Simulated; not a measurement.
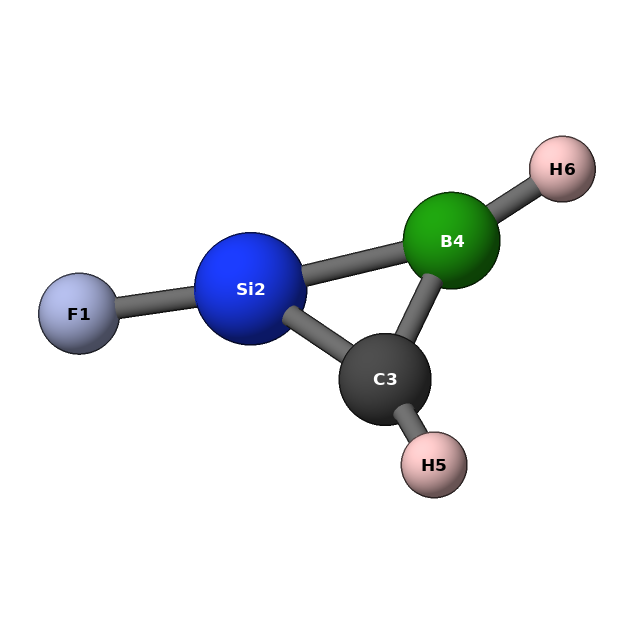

The questions are on Mulliken charges. The computed structure is the end point of a PBE0-D4/def2-TZVP optimisation. No frequency run is at hand to confirm it as a minimum. Method: RKS PBE0-D4/def2-TZVP.

Give the Mulliken charges atom by atom.

```csv
atom,value (e)
F1,−0.28
Si2,0.41
C3,−0.25
B4,−0.07
H5,0.14
H6,0.05
```

Mulliken values depend strongly on the basis set and can even reverse the polarity of a bond.

Timing: the PBE0-D4/def2-TZVP run behind this (6 atoms in its input) took 18 s of wall time on 2 threads of Arm Neoverse V2. The host was shared, and the program was a development build.
